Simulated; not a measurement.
Input file:

```
crystal:
  periodic: [false, false, false]
  atoms:
    - {symbol: N, position_ang: [-0.824037, -0.825020, -3.677489]}
    - {symbol: N, position_ang: [-0.121318, 0.005306, -3.737836]}
    - {symbol: C, position_ang: [-0.051430, -0.021802, -0.037601]}
    - {symbol: Si, position_ang: [0.270103, 0.213796, 1.790294]}
    - {symbol: H, position_ang: [0.136025, -1.056254, -0.333823]}
    - {symbol: H, position_ang: [0.597421, 0.625017, -0.632214]}
    - {symbol: H, position_ang: [-1.088188, 0.218852, -0.283014]}
    - {symbol: H, position_ang: [-0.615063, -0.668632, 2.597828]}
    - {symbol: H, position_ang: [0.013489, 1.623489, 2.191781]}
    - {symbol: H, position_ang: [1.682997, -0.114952, 2.121974]}
basis:
  gaussian: {orbitals: "def2-TZVPPD.json"}
hamiltonian: {xc: pbe0, dispersion: d4}
output: {orbitals: {seedname: orbitals}}
```

Command:

```sh
dft run in.yaml --threads 4 --pin off --events-out ev --progress --plain --max-ram 9574MiB
```

Geometry: PBE0-D4/def2-TZVP.

Computed with an electronic-structure code, RKS PBE0-D4/def2-TZVPPD.

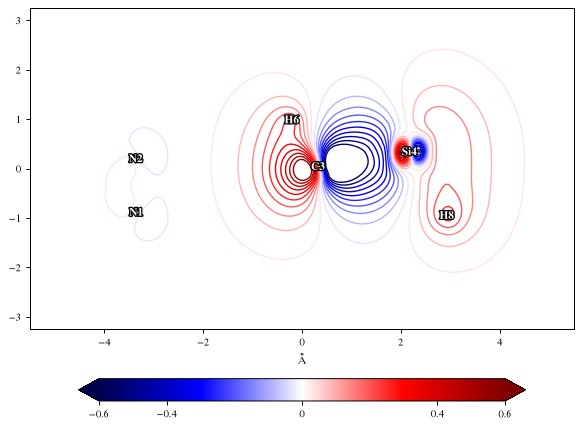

N₂···CH₆Si. The HOMO on the plane of atoms Si4, C3 and H6 (values in Å⁻³ᐟ²; the overall sign is arbitrary).

> Where does this orbital lie, and at what energy?

It lies mainly on C3 (about 40 %) and Si4 (about 30 %). Its energy is −9.25 eV.

The PBE0-D4/def2-TZVPPD run behind this (10 atoms in its input) took 2.4 s of wall time on 4 threads of Arm Neoverse V1. The host was shared, and the program was a development build.
